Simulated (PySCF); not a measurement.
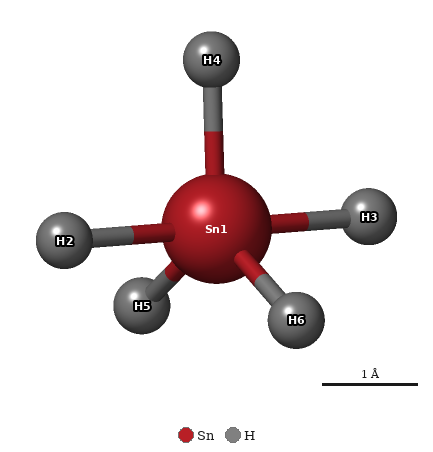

**Figure 1.** The structure as given in the input (ball-and-stick view, seen at a tilt; atoms are numbered from 1 in the order of the input). Sticks mark near contacts. Bond lengths as drawn: H–Sn 1.78 to 1.89 Å.

**Single-point calculation of SnH5 (charge −1)**

SnH5, charge −1, SMILES [H][Sn-]([H])([H])([H])[H], computed with RPA/STO-3G, RHF (PySCF 2.14.0).

The geometry comes from this level: GFN2-xTB.

Input file (job.py):
```python
# [SnH5]-
from pyscf import gto, scf
from pyscf.gw.rpa import RPA

mol = gto.M(
    atom=[
    ('Sn', (0.000450, -0.001410, 0.000420)),
    ('H', (-0.020070, -0.006290, 1.885790)),
    ('H', (0.020250, 0.010720, -1.888030)),
    ('H', (1.782780, 0.010780, 0.018860)),
    ('H', (-0.902470, 1.535970, -0.003420)),
    ('H', (-0.880950, -1.549760, -0.013620)),
],
    charge=-1,
    max_memory=1860,
    verbose=3,
    basis='sto-3g',
)

mf = scf.RHF(mol)
mf.conv_tol = 1e-10
mf.kernel()
if not mf.converged:
    mf = mf.newton().run(mf.mo_coeff, mf.mo_occ)

rpa = RPA(mf, frozen=18)
rpa.kernel()
e_exx = mf.e_tot
e_tot = e_exx + rpa.e_corr
print('Final energy', e_tot)
```

Machine: 1 thread of Intel Xeon @ 2.90GHz (Ice Lake), 16 GiB of memory available, shared host.

Launched with:
```bash
OMP_NUM_THREADS=1 python job.py
```

Log:
```
converged SCF energy = -5965.93547280429

WARN: Even tempered Gaussians are generated as DF auxbasis for  Sn

E(RPA) = -5966.00670653505  E_corr = -0.077647206155884  E_hf = -5965.9290593289
Final energy -5966.013120010443
```

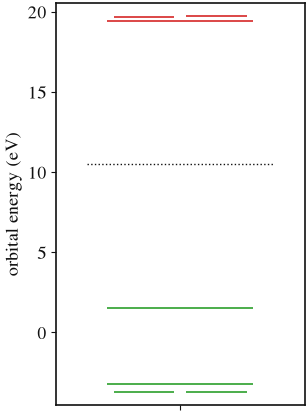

**Figure 2.** Orbital energies near the frontier (SCF reference); the dotted line parts filled from empty levels, and levels within 0.02 eV of each other stand side by side. Highest filled 1.53 eV, lowest empty 19.43 eV, 17.90 eV apart.

Summary:

```csv
quantity,value
outcome,converged
total energy,−5966.013120 hartree
SCF energy,−5965.935473 hartree
correlation energy,−0.077647 hartree
basis functions,32
HOMO of the SCF reference,1.53 eV
LUMO of the SCF reference,19.43 eV
wall time,0.95 s
peak memory,0.13 GiB
```

Remarks:

The record of the run, not the program, notes: dipole of an ion depends on the origin; no relativistic term for heavy atoms.
